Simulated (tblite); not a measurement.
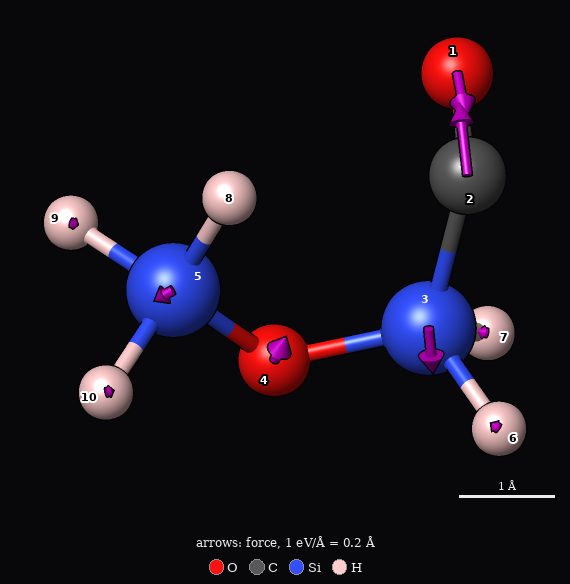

Starting geometry of CH5O2Si2 (multiplicity 2) with the computed forces as purple arrows. The picture is a ball-and-stick view, seen at a tilt.

Theory: tblite, GFN2-xTB geometry optimisation, gas phase. 

What follows when this structure is relaxed?

It isn't relaxed: the largest force vector, on C2, is 4.13 eV/Å. The final displacements have little in common with the starting forces (cosine between the two patterns 0.25). The largest move after the best rigid fit is that of O1, 1.16 Å. By element the largest moves are O 1.16 Å, H 0.83 Å, C 0.46 Å, Si 0.31 Å. Some distances before and after: Si3–Si5 2.872 → 3.208 Å, O4–Si5 1.683 → 1.622 Å, O1–C2 1.227 → 1.176 Å, Si3–O4 1.665 → 1.615 Å. Bond angles that change, for instance: Si3–O4–Si5 118.1° → 164.6°, O1–C2–Si3 122.5° → 140.0°, C2–Si3–H7 109.8° → 122.8°. Among other motions, groups turn about C2–Si3 by about 55°. After 98 geometry steps the energy has fallen by 19.5 kcal/mol. Cost: 0.53 s on 1 thread of Arm Neoverse V1, with other jobs on the host.
